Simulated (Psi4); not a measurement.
B2H7 (charge −1): single-point calculation

System: B2H7, charge −1.
Method: BP86/cc-pCVTZ, RKS (Psi4 1.11).

The geometry comes from this level: GFN2-xTB.

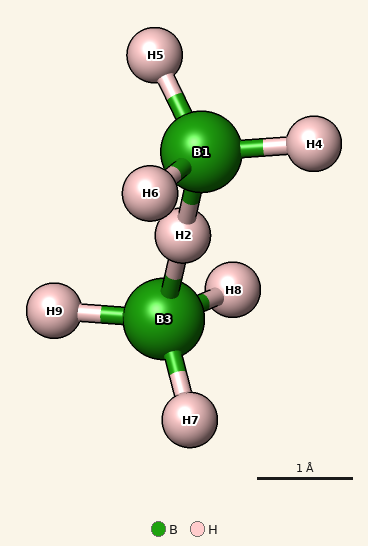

**Figure 1.** The structure as given in the input (ball-and-stick view, seen at an oblique angle; atoms are numbered from 1 in the order of the input).

The input (run.py):
```python
import psi4

psi4.set_memory(1600000000)
psi4.set_num_threads(1)
psi4.core.set_output_file('psi4.out', False)

mol = psi4.geometry("""
-1 1
B      1.88779860     0.81719317    -1.40788376
H     -0.00266451     0.00578256     0.00209760
B     -1.88581439    -0.81617271     1.40652315
H      1.31133765     2.90076740    -2.09007489
H      3.71745034     0.81288459    -0.06884272
H      2.06180459    -0.64762804    -3.12978330
H     -3.59592205    -1.24315633    -0.02099486
H     -2.36257340     0.85608373     2.86301067
H     -1.13139793    -2.68575436     2.44596701
units bohr
symmetry c1
""")

psi4.set_options({
    'puream': True,
    'scf_type': 'df',
    'dft_radial_points': 99,
    'dft_spherical_points': 590,
})

energy_value, wavefunction = psi4.energy("bp86/cc-pCVTZ", return_wfn=True)
print(f'bp86/cc-pCVTZ energy: {energy_value:.10f} Eh')
for k, v in sorted(psi4.core.scalar_variables().items()):
    print(f'{k:45s} {v:18.10f}')
```

Machine: 1 thread of Intel Xeon @ 2.50GHz (Skylake/Cascade Lake), 192 GiB of memory available, shared host.

Launch command:
```bash
python run.py
```

What the program printed:
```
=> Loading Basis Set <=

    Name: CC-PCVTZ
    Role: ORBITAL
    Keyword: BASIS

         ---------------------------------------------------------
                                   SCF
                              RKS Reference
                        1 Threads,   1525 MiB Core
         ---------------------------------------------------------

  ==> Geometry <==

    Molecular point group: c1
    Full point group: C1

    Geometry (in Bohr), charge = -1, multiplicity = 1:

       Center              X                  Y                   Z               Mass
    ------------   -----------------  -----------------  -----------------  -----------------
         B            1.887115360517     0.816842123145    -1.407416354302    11.009305360000
         H           -0.003347749483     0.005431513145     0.002565005698     1.007825032230
         B           -1.886497629483    -0.816523756855     1.406990555698    11.009305360000
         H            1.310654410517     2.900416353145    -2.089607484302     1.007825032230
         H            3.716767100517     0.812533543145    -0.068375314302     1.007825032230
         H            2.061121350517    -0.647979086855    -3.129315894302     1.007825032230
         H           -3.596605289483    -1.243507376855    -0.020527454302     1.007825032230
         H           -2.363256639483     0.855732683145     2.863478075698     1.007825032230
         H           -1.132081169483    -2.686105406855     2.446434415698     1.007825032230

  Running in c1 symmetry.

  Rotational constants: A =      2.09750  B =      0.28678  C =      0.28676 [cm^-1]
  Rotational constants: A =  62881.45186  B =   8597.45327  C =   8596.94657 [MHz]
  Nuclear repulsion =   31.711539737989941

  Charge       = -1
  Multiplicity = 1
  Electrons    = 18
  Nalpha       = 9
  Nbeta        = 9

  ==> Algorithm <==

  SCF Algorithm Type is DF.
  DIIS enabled.
  MOM disabled.
  Fractional occupation disabled.
  Guess Type is SAD.
  Energy threshold   = 1.00e-06
  Density threshold  = 1.00e-06
  Integral threshold = 1.00e-12

  ==> Primary Basis <==

  Basis Set: CC-PCVTZ
    Blend: CC-PCVTZ
    Number of shells: 72
    Number of basis functions: 184
    Number of Cartesian functions: 203
    Spherical Harmonics?: true
    Max angular momentum: 3

  ==> DFT Potential <==

   => LibXC <=

    Version 7.1.2

   => Composite Functional: BP86 <=

    BP86 GGA Exchange-Correlation Functional

    Deriv               =              1
    GGA                 =           TRUE
    Meta                =          FALSE

    Exchange Hybrid     =          FALSE
    MP2 Hybrid          =          FALSE

   => Exchange Functionals <=

    1.0000     XC_GGA_X_B88

   => Correlation Functionals <=

    1.0000     XC_GGA_C_P86

   => LibXC Density Thresholds  <==

    XC_GGA_C_P86:  1.00E-15
    XC_GGA_X_B88:  1.00E-15

   => Molecular Quadrature <=

    Radial Scheme          =       TREUTLER
    Pruning Scheme         =           NONE
    Nuclear Scheme         =       TREUTLER

    Blocking Scheme        =         OCTREE
    BS radius alpha        =              1
    Pruning alpha          =              1
    Radial Points          =             99
    Spherical Points       =            590
    Total Points           =         499943
    Total Blocks           =           3523
    Max Points             =            256
    Max Functions          =            172
    Weights Tolerance      =       1.00E-15

   => Loading Basis Set <=

    Name: (CC-PCVTZ AUX)
    Role: JKFIT
    Keyword: DF_BASIS_SCF

  ==> Integral Setup <==

  DFHelper Memory: AOs need 0.073 GiB; user supplied 0.073 GiB.
  SCF_SUBTYPE=INCORE selected. In-core MEM_DF algorithm will be used.
  Using in-core AOs.

  ==> MemDFJK: Density-Fitted J/K Matrices <==

    J tasked:                   Yes
    K tasked:                    No
    wK tasked:                   No
    Memory [MiB]:                74
    Algorithm:                 Core
    Schwarz Cutoff:           1E-12
    Mask sparsity (%):       5.9546
    Fitting Condition:        1E-10

   => Auxiliary Basis Set <=

  Basis Set: (CC-PCVTZ AUX)
    Blend: DEF2-UNIVERSAL-JKFIT
    Number of shells: 92
    Number of basis functions: 276
    Number of Cartesian functions: 318
    Spherical Harmonics?: true
    Max angular momentum: 4

  Cached 50.0% of DFT collocation blocks in 0.984 [GiB].

  Minimum eigenvalue in the overlap matrix is 4.1871319095E-04.
  Reciprocal condition number of the overlap matrix is 5.5258287795E-05.
    Using symmetric orthogonalization.

  ==> Pre-Iterations <==

  SCF Guess: Superposition of Atomic Densities via on-the-fly atomic UHF (no occupation information).

   -------------------------
    Irrep   Nso     Nmo
   -------------------------
     A        184     184
   -------------------------
    Total     184     184
   -------------------------

  ==> Iterations <==

                           Total Energy        Delta E     RMS |[F,P]|

   @DF-RKS iter SAD:   -53.05712314287962   -5.30571e+01   0.00000e+00
   @DF-RKS iter   1:   -53.53020448887401   -4.73081e-01   4.03970e-03 ADIIS/DIIS
   @DF-RKS iter   2:   -53.42731861364035    1.02886e-01   4.27117e-03 ADIIS/DIIS
   @DF-RKS iter   3:   -53.92747910144472   -5.00160e-01   3.59678e-04 ADIIS/DIIS
   @DF-RKS iter   4:   -53.93076247878244   -3.28338e-03   1.43179e-04 ADIIS/DIIS
   @DF-RKS iter   5:   -53.93125606735555   -4.93589e-04   9.90382e-06 DIIS
   @DF-RKS iter   6:   -53.93125741296857   -1.34561e-06   4.07788e-06 DIIS
   @DF-RKS iter   7:   -53.93125760124126   -1.88273e-07   3.00765e-06 DIIS
   @DF-RKS iter   8:   -53.93125781964155   -2.18400e-07   6.20490e-08 DIIS
  Energy and wave function converged.

  ==> Post-Iterations <==

   Electrons on quadrature grid:
      Ntotal   =   17.9999993299 ; deviation = -6.701e-07

    Orbital Energies [Eh]
    ---------------------

    Doubly Occupied:

       1A     -6.285682     2A     -6.285358     3A     -0.307104
       4A     -0.237102     5A     -0.114440     6A     -0.096959
       7A     -0.096887     8A     -0.080206     9A     -0.080150

    Virtual:

      10A      0.154606    11A      0.227824    12A      0.263330
      13A      0.268108    14A      0.268168    15A      0.271611
      16A      0.283917    17A      0.284049    18A      0.316919
      19A      0.316939    20A      0.337548    21A      0.338518
      22A      0.338549    23A      0.469213    24A      0.476912
      25A      0.476944    26A      0.541452    27A      0.566293
      28A      0.566347    29A      0.577608    30A      0.577711
      31A      0.604897    32A      0.671815    33A      0.677183
      34A      0.677272    35A      0.688045    36A      0.724801
      37A      0.790002    38A      0.790027    39A      0.813178
      40A      0.914228    41A      0.914315    42A      0.918903
      43A      0.948126    44A      0.949757    45A      1.028653
      46A      1.028943    47A      1.042961    48A      1.043576
      49A      1.074319    50A      1.155648    51A      1.155703
      52A      1.268988    53A      1.344649    54A      1.344770
      55A      1.445153    56A      1.445355    57A      1.469946
      58A      1.470147    59A      1.477054    60A      1.495188
      61A      1.495299    62A      1.498568    63A      1.591035
      64A      1.591430    65A      1.613336    66A      1.613516
      67A      1.656792    68A      1.777235    69A      1.853491
      70A      1.874607    71A      1.953412    72A      1.977556
      73A      1.977671    74A      2.050391    75A      2.050500
      76A      2.127142    77A      2.143422    78A      2.143869
      79A      2.173628    80A      2.173867    81A      2.186105
      82A      2.186809    83A      2.234308    84A      2.247396
      85A      2.414932    86A      2.488664    87A      2.488911
      88A      2.664738    89A      2.664969    90A      2.743153
      91A      2.743442    92A      2.770088    93A      2.854522
      94A      2.978159    95A      2.978810    96A      3.004614
      97A      3.030113    98A      3.054862    99A      3.055027
     100A      3.201257   101A      3.364733   102A      3.365236
     103A      3.405214   104A      3.405355   105A      3.441692
     106A      3.463253   107A      3.463412   108A      3.534221
     109A      3.535037   110A      3.573438   111A      3.849393
     112A      3.850848   113A      3.880000   114A      3.887071
     115A      3.898618   116A      3.900406   117A      4.030133
     118A      4.031674   119A      4.048564   120A      4.048878
     121A      4.078916   122A      4.119452   123A      4.119748
     124A      4.131540   125A      4.131994   126A      4.151153
     127A      4.204560   128A      4.204614   129A      4.297974
     130A      4.298272   131A      4.339677   132A      4.340004
     133A      4.413017   134A      4.461069   135A      4.462266
     136A      4.462563   137A      4.598403   138A      4.599747
     139A      4.677426   140A      4.686103   141A      4.687840
     142A      4.782026   143A      4.821106   144A      4.929877
     145A      4.929983   146A      4.946054   147A      4.946400
     148A      4.982031   149A      4.982765   150A      5.063390
     151A      5.097642   152A      5.098291   153A      5.171669
     154A      5.177811   155A      5.306480   156A      5.306759
     157A      5.497671   158A      5.629440   159A     10.675358
     160A     11.096844   161A     11.319344   162A     11.319647
     163A     11.333270   164A     11.333433   165A     11.399294
     166A     11.602972   167A     36.310263   168A     36.310328
     169A     36.325589   170A     36.325633   171A     36.418111
     172A     36.425161   173A     36.425230   174A     36.435944
     175A     36.435995   176A     36.468796   177A     55.160226
     178A     55.388056   179A     55.466302   180A     55.466462
     181A     55.476748   182A     55.476814   183A     59.149639
     184A     59.380916

    Final Occupation by Irrep:
              A
    DOCC [     9 ]
    NA   [     9 ]
    NB   [     9 ]

  @DF-RKS Final Energy:   -53.93125781964155

   => Energetics <=

    Nuclear Repulsion Energy =             31.7115397379899413
    One-Electron Energy =                -136.2813235023877496
    Two-Electron Energy =                  61.5319419254161915
    DFT Exchange-Correlation Energy =     -10.8934159806599311
    Empirical Dispersion Energy =           0.0000000000000000
    VV10 Nonlocal Energy =                  0.0000000000000000
    Total Energy =                        -53.9312578196415515

Computation Completed

Properties will be evaluated at   0.000000,   0.000000,   0.000000 [a0]

Properties computed using the SCF density matrix

 Multipole Moments:

 ------------------------------------------------------------------------------------
     Multipole            Electronic (a.u.)      Nuclear  (a.u.)        Total (a.u.)
 ------------------------------------------------------------------------------------

 L = 1.  Multiply by 2.5417464519 to convert [e a0] to [Debye]
 Dipole X            :          0.0077470           -0.0036593            0.0040877
 Dipole Y            :          0.0044858           -0.0018859            0.0025999
 Dipole Z            :         -0.0056175            0.0025224           -0.0030952
 Magnitude           :                                                    0.0057488

 ------------------------------------------------------------------------------------

	total time  =         46 seconds =       0.77 minutes
```

Standard output:
```
bp86/cc-pCVTZ energy: -53.9312578196 Eh
CURRENT ENERGY                                    -53.9312578196
CURRENT REFERENCE ENERGY                          -53.9312578196
DD SOLVATION ENERGY                                 0.0000000000
DFT FUNCTIONAL TOTAL ENERGY                       -53.9312578196
DFT TOTAL ENERGY                                  -53.9312578196
DFT VV10 ENERGY                                     0.0000000000
DFT XC ENERGY                                     -10.8934159807
GRID ELECTRONS ALPHA                                8.9999996650
GRID ELECTRONS BETA                                 8.9999996650
GRID ELECTRONS TOTAL                               17.9999993299
NUCLEAR REPULSION ENERGY                           31.7115397380
ONE-ELECTRON ENERGY                              -136.2813235024
PCM POLARIZATION ENERGY                             0.0000000000
PE ENERGY                                           0.0000000000
SCF ITERATION ENERGY                              -53.9312578196
SCF ITERATIONS                                      8.0000000000
SCF TOTAL ENERGY                                  -53.9312578196
TWO-ELECTRON ENERGY                                61.5319419254
XC GRID RADIAL POINTS                              99.0000000000
XC GRID SPHERICAL POINTS                          590.0000000000
XC GRID TOTAL POINTS                           499943.0000000000
```

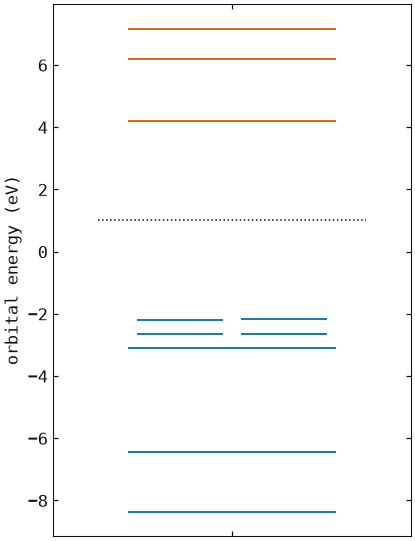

**Figure 2.** Orbital energies near the frontier; the dotted line parts filled from empty levels, and levels within 0.02 eV of each other stand side by side. Highest filled −2.18 eV, lowest empty 4.21 eV, 6.39 eV apart.

Results in brief:

```tsv
quantity	value
outcome	converged
total energy	−53.931258 hartree
basis functions	184
HOMO	−2.18 eV
LUMO	4.21 eV
wall time	48 s
peak memory	1.3 GiB
```
